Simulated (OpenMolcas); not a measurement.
**SnH3OF (SMILES [OH][SnH2][F]), step by step**

Aim: the energy (HF/ANO-RCC-MB), then a single-point energy (CASSCF(2,2)/ANO-RCC-VDZP), then an energy scan (CASPT2(2,2)/ANO-RCC-VDZP), then the energy along one coordinate (SC-NEVPT2(2,2)/ANO-RCC-VDZP), then an energy scan (MC-PDFT[tPBE](2,2)/ANO-RCC-VDZP) of SnH3OF. 

The results are computed with OpenMolcas 26.06.

## 1. The structure to begin with

SnH3OF: 6 atoms, total charge 0, spin state singlet. SMILES: `[OH][SnH2][F]`. The coordinates come from a PBE0-D4/def2-TZVP relaxation. This is one conformer, not always the lowest.

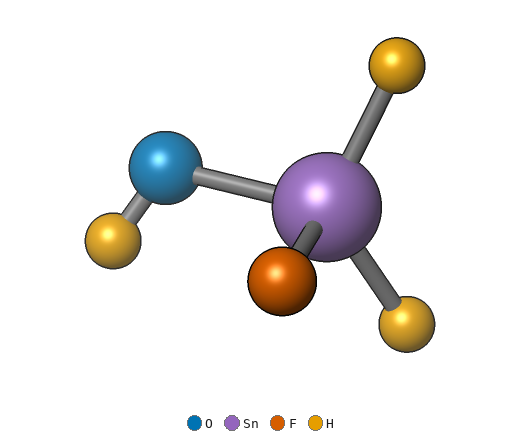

Viewed from a chosen angle; oxygen blue, tin purple, fluorine orange, hydrogen amber.

## 2. The energy at HF/ANO-RCC-MB (DKH2) (run 1)

Contents of geom.xyz:

```xyz
6

O     -1.414400    -0.333000    -0.425000
Sn     0.302300     0.255900     0.283700
F      1.409100    -1.315100     0.302100
H     -1.368600    -0.685700    -1.316700
H      1.096100     1.317100    -0.782100
H      0.017500     0.696700     1.891900
```

Contents of step1.inp:

```
* FH3OSn Hartree-Fock

&GATEWAY
 Coord = geom.xyz
 Basis = ANO-RCC-MB
 Group = NoSym

&SEWARD

&SCF
 PrOrbitals = 0

&LOCALISATION
 Occupied
 Freeze
 Pipek-Mezey

&LOCALISATION
 FileOrb = $Project.LocOrb
 Virtual
 Pipek-Mezey
```

Command:

```sh
$ export MOLCAS_MEM=1860
$ pymolcas step1.inp > step1.log
```

The program printed (excerpt; [...] marks lines left out):

```text
--- Start Module: gateway ---
[...]
--- Stop Module: gateway /rc=_RC_ALL_IS_WELL_ ---
[...]
      Basis functions           40
[...]
       Convergence after  10 Iterations
[...]
::    Total SCF energy                              -6348.4926178036
[...]
      Total spin, S                                     0.0000000000
[...]
      Total electronic charge=   70.000000
      Total            charge=   -0.000000
[...]
      Dipole Moment (debye):
      Origin of the operator (angstrom)=    0.2542    0.0108    0.2074
                   X=  1.7234E-01               Y=  2.3356E+00               Z= -7.6151E-01           Total=  2.4626E+00
      Quadrupole Moment (debye*angstrom):
[...]
--- Start Module: localisation ---
[...]
--- Stop Module: localisation /rc=_RC_ALL_IS_WELL_ ---
--- Start Module: localisation ---
[...]
--- Stop Module: localisation /rc=_RC_ALL_IS_WELL_ ---
[...]
```

Wall time 6 s (1 thread of Intel Xeon Platinum 8375C at 2.90GHz (Ice Lake), shared host); peak memory 0.41 GiB.

## 3. The energy at CASSCF(2,2)/ANO-RCC-VDZP (DKH2, RICD fitting) (run 2)

geom.xyz is that of step 2.

Contents of step2.input:

```
* FH3OSn CASSCF

&GATEWAY
 COORD
 geom.xyz
 BASIS
 ANO-RCC-MB
 GROUP
 NoSym

&SEWARD

&RASSCF
 FILEORB
 $CurrDir/step1.LocOrb
 ALTER
 2
 1 28 35
 1 36 39
 SPIN
 1
 NACTEL
 2 0 0
 INACTIVE
 34
 RAS2
 2
 ORBLISTING
 Nothing
>>> COPY $Project.RunFile RUNFIL1
>>> COPY $Project.RasOrb INPORB

&GATEWAY
 COORD
 geom.xyz
 BASIS
 ANO-RCC-VDZP
 GROUP
 NoSym
 RICD

&SEWARD
>>> COPY $Project.RunFile RUNFIL2

&EXPBAS

&RASSCF
 FILEORB
 $Project.ExpOrb
 SPIN
 1
 NACTEL
 2 0 0
 INACTIVE
 34
 RAS2
 2
 ORBLISTING
 Nothing
 ORBAPPEAR
 Compact
```

Command:

```sh
$ export MOLCAS_MEM=1860
$ pymolcas step2.input > step2.log
```

The program printed (excerpt; [...] marks lines left out):

```text
--- Start Module: gateway ---
[...]
      Basis functions           40
[...]
      Number of active orbitals                  2
[...]
      Spin quantum number                      0.0
[...]
      Active orbitals                            2
[...]
      Number of CSFs                             3
[...]
      Number of root(s) required                 1
[...]
      Convergence after 10 iterations
[...]
      printout of CI-coefficients larger than  0.05 for root  1
      energy=   -6348.508833
      conf/sym  11     Coeff  Weight
             1  20   0.99139 0.98285
             3  02  -0.13095 0.01715
      Natural orbitals and occupation numbers for root  1
      sym 1:   1.965703   0.034297
      ************************************************************************************************************************
      *                                                    Final results                                                     *
[...]
::    RASSCF root number  1 Total energy:  -6348.50883308
[...]
      Basis functions           86
[...]
      Convergence after 13 iterations
[...]
::    RASSCF root number  1 Total energy:  -6348.74550432
[...]
      Total electronic charge=   70.000000
      Total            charge=   -0.000000
[...]
```

Wall time 23 s (1 thread of Intel Xeon Platinum 8375C at 2.90GHz (Ice Lake), shared host); peak memory 0.41 GiB.

## 4. An energy scan at CASPT2(2,2)/ANO-RCC-VDZP (DKH2, RICD fitting, ipea shift 0.25 Eh, pt2 variant SS) (run 3)

Contents of step3.input:

```
>>> COPY $CurrDir/step2.RasOrb $Project.RasOrb
>>> ForEach K in (1, 2, 3, 4, 5, 6, 7, 8, 9)

&GATEWAY
 Coord = $CurrDir/point$K.xyz
 Basis = ANO-RCC-VDZP
 Group = NoSym
 RICD

&SEWARD

&RASSCF
 FileOrb = $Project.RasOrb
 Spin = 1
 Nactel = 2 0 0
 Inactive = 34
 Ras2 = 2
 OrbListing = Nothing
 OrbAppear = Compact

&CASPT2
 Imaginary = 0.2
 Frozen = 20
>>> EndDo
```

Command:

```sh
$ export MOLCAS_MEM=1860
$ pymolcas step3.input > step3.log
```

The program printed:

```text
--- Start Module: gateway ---

                                              &GATEWAY

                       available to each process: 1.9 GB of memory, 1 thread

++    Symmetry information:
      ---------------------

                    Character Table for C1

                             E
                    a        1  x, y, xy, Rz, z, xz, Ry, yz, Rx, I
--

++    Basis set information:
      ----------------------

      Basis set label: O.ANO-RCC...3S2P1D.

      Electronic valence basis set:
      ------------------
      Associated Effective Charge   8.000000 au
      Associated Actual Charge      8.000000 au
      Nuclear Model: Point charge

      Shell  nPrim  nBasis  Cartesian Spherical Contaminant
         s      14       3        X
         p       9       2        X
         d       4       1                 X

      Basis set label: SN.ANO-RCC...6S5P3D1F.

      Electronic valence basis set:
      ------------------
      Associated Effective Charge  50.000000 au
      Associated Actual Charge     50.000000 au
      Nuclear Model: Point charge

      Shell  nPrim  nBasis  Cartesian Spherical Contaminant
         s      22       6        X
         p      19       5        X
         d      13       3                 X
         f       5       1                 X

      Basis set label: F.ANO-RCC...3S2P1D.

      Electronic valence basis set:
      ------------------
      Associated Effective Charge   9.000000 au
      Associated Actual Charge      9.000000 au
      Nuclear Model: Point charge

      Shell  nPrim  nBasis  Cartesian Spherical Contaminant
         s      14       3        X
         p       9       2        X
         d       4       1                 X

      Basis set label: H.ANO-RCC...2S1P.

      Electronic valence basis set:
      ------------------
      Associated Effective Charge   1.000000 au
      Associated Actual Charge      1.000000 au
      Nuclear Model: Point charge

      Shell  nPrim  nBasis  Cartesian Spherical Contaminant
         s       8       2        X
         p       4       1        X
--

++    Molecular structure info:
      -------------------------

                    ************************************************
                    **** Cartesian Coordinates / bohr, angstrom ****
                    ************************************************

     Center  Label                x              y              z                     x              y              z
        1      O1              -2.523193      -0.429236      -1.004044             -1.335216      -0.227142      -0.531317
        2      SN2              0.720900       0.683624       0.335205              0.381484       0.361758       0.177383
        3      F3               2.812449      -2.285136       0.369976              1.488284      -1.209242       0.195783
        4      H4              -2.436643      -1.095743      -2.689112             -1.289416      -0.579842      -1.423017
        5      H5               2.071329       2.488958      -1.477955              1.096100       1.317100      -0.782100
        6      H6               0.182706       1.516615       3.374263              0.096684       0.802558       1.785583

                    ***************************************
                    *    InterNuclear Distances / bohr    *
                    ***************************************

               1 O1            2 SN2           3 F3            4 H4            5 H5            6 H6
    1 O1       0.000000
    2 SN2      3.681872        0.000000
    3 F3       5.813894        3.631710        0.000000
    4 H4       1.814161        4.720458        6.190771        0.000000
    5 H5       5.463522        2.893171        5.172629        5.885473        0.000000
    6 H6       5.502526        3.196779        5.513129        7.102811        5.296826        0.000000

                    *******************************************
                    *    InterNuclear Distances / angstrom    *
                    *******************************************

               1 O1            2 SN2           3 F3            4 H4            5 H5            6 H6
    1 O1       0.000000
    2 SN2      1.948363        0.000000
    3 F3       3.076580        1.921818        0.000000
    4 H4       0.960012        2.497959        3.276015        0.000000
    5 H5       2.891172        1.531000        2.737237        3.114458        0.000000
    6 H6       2.911811        1.691663        2.917422        3.758646        2.802959        0.000000
--

            Nuclear Potential Energy            301.10162665 au

--- Stop Module: gateway /rc=_RC_ALL_IS_WELL_ ---
--- Module gateway spent 8 seconds ---

--- Start Module: seward ---

                                              &SEWARD

                       available to each process: 1.9 GB of memory, 1 thread

[... 134 lines left out ...]
      Convergence after  9 iterations
[... 12 lines left out ...]
      conf/sym  11     Coeff  Weight
[... 14 lines left out ...]
      RASSCF energy for state  1                  -6348.73425815
[... 42 lines left out ...]
      Dipole Moment (debye):
[... 125 lines left out ...]
      Imaginary shift                            0.20
[... 50 lines left out ...]
      Total energy:           -6349.5453438107
[... 277 lines left out ...]
                                         RASSCF iterations: Energy and convergence statistics
[... 22 lines left out ...]
      energy=   -6348.745507
[... 11 lines left out ...]
++    Final optimization conditions:
[... 17 lines left out ...]
      Von Neumann Entropy (Root   1) =  0.10315
[... 112 lines left out ...]
 ###    WARNING: User changed nr of frozen orbitals.                         ###
[... 88 lines left out ...]
      Reference energy:       -6348.7455066008
[... 212 lines left out ...]
      Nuclear repulsion energy =  297.65595215
[... 90 lines left out ...]
      printout of CI-coefficients larger than  0.05 for root  1
[... 9 lines left out ...]
      *                                                    Final results                                                     *
[... 19 lines left out ...]
::    RASSCF root number  1 Total energy:  -6348.74024017
[... 101 lines left out ...]
      Spin density orbitals for root   1 are written to the SPDORB.1 file
[... 97 lines left out ...]
  FINAL CASPT2 RESULT:
[... 27 lines left out ...]
::    CASPT2 Root  1     Total energy:  -6349.54712674
[... 274 lines left out ...]
      Note: transformation to natural orbitals
[... 8 lines left out ...]
      Natural orbitals and occupation numbers for root  1
[... 20 lines left out ...]
      Final state energy(ies):
[... 103 lines left out ...]
      Natural orbitals for root   1 are written to the RASORB.1 file
[... 72 lines left out ...]
 Compute H0 matrices for state    1
[... 33 lines left out ...]
      Reference weight:           0.83446
[... 286 lines left out ...]
      Convergence after  9 iterations
[... 12 lines left out ...]
      conf/sym  11     Coeff  Weight
[... 14 lines left out ...]
      RASSCF energy for state  1                  -6348.68771821
[... 42 lines left out ...]
      Dipole Moment (debye):
[... 125 lines left out ...]
      Imaginary shift                            0.20
[... 49 lines left out ...]
      Total energy:           -6349.4914369303
[... 277 lines left out ...]
                                         RASSCF iterations: Energy and convergence statistics
[... 22 lines left out ...]
      energy=   -6348.657466
[... 11 lines left out ...]
++    Final optimization conditions:
[... 17 lines left out ...]
      Von Neumann Entropy (Root   1) =  0.60837
[... 112 lines left out ...]
 ###    WARNING: User changed nr of frozen orbitals.                         ###
[... 86 lines left out ...]
      Reference energy:       -6348.6574664420
[... 212 lines left out ...]
      Nuclear repulsion energy =  290.31857823
[... 90 lines left out ...]
      printout of CI-coefficients larger than  0.05 for root  1
[... 9 lines left out ...]
      *                                                    Final results                                                     *
[... 19 lines left out ...]
::    RASSCF root number  1 Total energy:  -6348.63919136
[... 101 lines left out ...]
      Spin density orbitals for root   1 are written to the SPDORB.1 file
[... 96 lines left out ...]
  FINAL CASPT2 RESULT:
[... 27 lines left out ...]
::    CASPT2 Root  1     Total energy:  -6349.44154934
[... 274 lines left out ...]
      Note: transformation to natural orbitals
[... 8 lines left out ...]
      Natural orbitals and occupation numbers for root  1
[... 20 lines left out ...]
      Final state energy(ies):
[... 103 lines left out ...]
      Natural orbitals for root   1 are written to the RASORB.1 file
[... 72 lines left out ...]
 Compute H0 matrices for state    1
[... 31 lines left out ...]
      Reference weight:           0.83417
[... 288 lines left out ...]
      Convergence after  7 iterations
[... 12 lines left out ...]
      conf/sym  11     Coeff  Weight
[... 14 lines left out ...]
      RASSCF energy for state  1                  -6348.63067251
[... 42 lines left out ...]
      Dipole Moment (debye):
[... 49 lines left out ...]
      NBO located      1.000 non-bonded electrons on atom SN2
      NBO located      1.000 non-bonded electrons on atom SN2
      NBO located      1.000 non-bonded electrons on atom SN2
      NBO located      1.000 non-bonded electrons on atom SN2
      NBO located      1.000 non-bonded electrons on atom SN2
      NBO located      1.000 non-bonded electrons on atom SN2
      NBO located      1.000 non-bonded electrons on atom SN2
      NBO located      1.000 non-bonded electrons on atom SN2
      NBO located      1.000 non-bonded electrons on atom SN2
      NBO located      1.000 non-bonded electrons on atom SN2
      NBO located      1.000 non-bonded electrons on atom SN2
      NBO located      1.000 non-bonded electrons on atom SN2
      NBO located      1.014 non-bonded electrons on atom F3
      NBO located      1.000 non-bonded electrons on atom F3
      NBO located      0.996 non-bonded electrons on atom F3
      The remaining    8.835 electrons are to be considered as diffuse
--

--

      Average orbitals are written to the RASORB file
      Natural orbitals for root   1 are written to the RASORB.1 file
      Spin density orbitals for root   1 are written to the SPDORB.1 file

--- Stop Module: rasscf /rc=_RC_ALL_IS_WELL_ ---
--- Module rasscf spent 2 seconds ---

--- Start Module: caspt2 ---

                                              &CASPT2

                       available to each process: 1.9 GB of memory, 1 thread

 ###############################################################################
 ###    WARNING: User changed nr of frozen orbitals.                         ###
 ###############################################################################

++    Wave function specifications:
      -----------------------------

      Number of closed shell electrons          28
      Number of electrons in active shells       2
      Max number of holes in RAS1 space          0
      Max number of electrons in RAS3 space      0
      Number of inactive orbitals               14
      Number of active orbitals                  2
      Number of secondary orbitals              50
      Spin quantum number                      0.0
      State symmetry                             1
      Number of CSFs                             3
      Number of CASSCF root(s) available         1
      CASPT2 state passed to geometry opt.       1
      A file JOBMIX will be created
      This is a CASSCF or RASSCF reference function
--

++    Orbital specifications:
      -----------------------

      Symmetry species                           1
                                                 a
      Frozen orbitals                           20
      Inactive orbitals                         14
      Active orbitals                            2
      Secondary orbitals                        50
      Deleted orbitals                           0
      Number of basis functions                 86
--

++    CASPT2 specifications:
      ----------------------

      Type of calculation                        SS-CASPT2
      Fock operator                              state-specific
      IPEA shift                                 0.25
      Real shift                                 0.00
      Imaginary shift                            0.20
      The input orbitals will be transformed to quasi-canonical
--

--------------------------------------------------------------------------------
 Estimated memory requirements:
  POLY3 :                   250070
  RHS:                      535174
  SIGMA :                   517750
  PRPCTL:                        0
 Available workspace:    232487196

++ CASPT2 computation for group   1

********************************************************************************
 Multi-State initialization phase begins for group   1
--------------------------------------------------------------------------------
********************************************************************************
 Compute H0 matrices for state    1
--------------------------------------------------------------------------------
--------------------------------------------------------------------------------
 H0 matrices have been computed.

********************************************************************************
  CASPT2 EQUATION SOLUTION
--------------------------------------------------------------------------------

  Total nr of CASPT2 parameters:
   Before reduction:      346518
   After  reduction:      339258

 Variance of |WF0>:       3.9871823400

 The contributions to the second order correlation energy in atomic units.
-----------------------------------------------------------------------------------------------------------------------------
  IT.      VJTU        VJTI        ATVX        AIVX        VJAI        BVAT        BJAT        BJAI        TOTAL       RNORM
-----------------------------------------------------------------------------------------------------------------------------
   1    -0.000000   -0.000006   -0.000000   -0.003103   -0.019011   -0.000021   -0.032664   -0.743694   -0.798500    0.000557
   2    -0.000000   -0.000006   -0.000000   -0.003120   -0.019016   -0.000021   -0.032667   -0.743700   -0.798531    0.000059
   3    -0.000000   -0.000006   -0.000000   -0.003121   -0.019016   -0.000021   -0.032667   -0.743699   -0.798530    0.000004
-----------------------------------------------------------------------------------------------------------------------------

  FINAL CASPT2 RESULT:

      Reference energy:       -6348.6306725110
      E2 (Non-variational):      -0.7985292817
      Shift correction:          -0.0025723365
      E2 (Variational):          -0.8011016181
      Total energy:           -6349.4317741292
      Residual norm:              0.0000003998
      Reference weight:           0.83432

      Contributions to the CASPT2 correlation energy
      Active & Virtual Only:         -0.0000208724
      One Inactive Excited:          -0.0357874243
      Two Inactive Excited:          -0.7627209849

++ Denominators, etc.
--------------------------------------------------------------------------------------------------------------
 Report on small energy denominators, large coefficients, and large energy contributions.
CASE  SYMM ACTIVE-MIX  NON-ACTIVE INDICES          DENOMINATOR     RHS VALUE       COEFFICIENT     CONTRIBUTION
BJAIM    1  Se1.070 In1.025 Se1.070 In1.026         6.90532182     -0.20137508      0.02913792     -0.00586765
BJAIM    1  Se1.080 In1.030 Se1.080 In1.031         6.98532404      0.20677098     -0.02957810     -0.00611589
--

   (Skipping property calculation,
    use PROP keyword to activate)
--

  Total CASPT2 energies:
::    CASPT2 Root  1     Total energy:  -6349.43177413

  A NEW JOBIPH FILE NAMED 'JOBMIX' IS PREPARED.
********************************************************************************
--- Stop Module: caspt2 /rc=_RC_ALL_IS_WELL_ ---
--- Module caspt2 spent 1 second ---

>>> END FOREACH

.##################.
.# Happy landing! #.
.##################.

    Timing: Wall=145.07 User=134.37 System=10.57
```

Run time: 2.4 min. Hardware: 1 thread of Intel Xeon Platinum 8375C at 2.90GHz (Ice Lake), shared host; peak memory 0.37 GiB.

The scan, from its lowest point:

```
H5–Sn2 (Å)  energy (kJ/mol)
     1.531             23.2
     1.701              0.0
     1.871             18.5
     2.126             77.9
     2.466            164.7
     2.891            246.0
     3.401            295.7
     4.082            316.3
     5.102            321.4
```

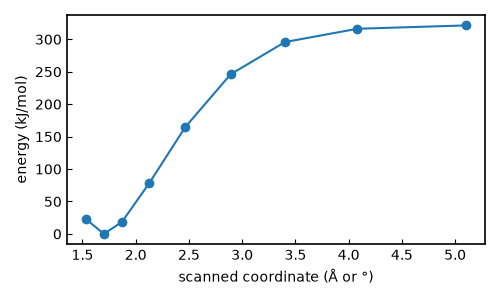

Energy along the scan.

(Continued in part 2 of 3.)
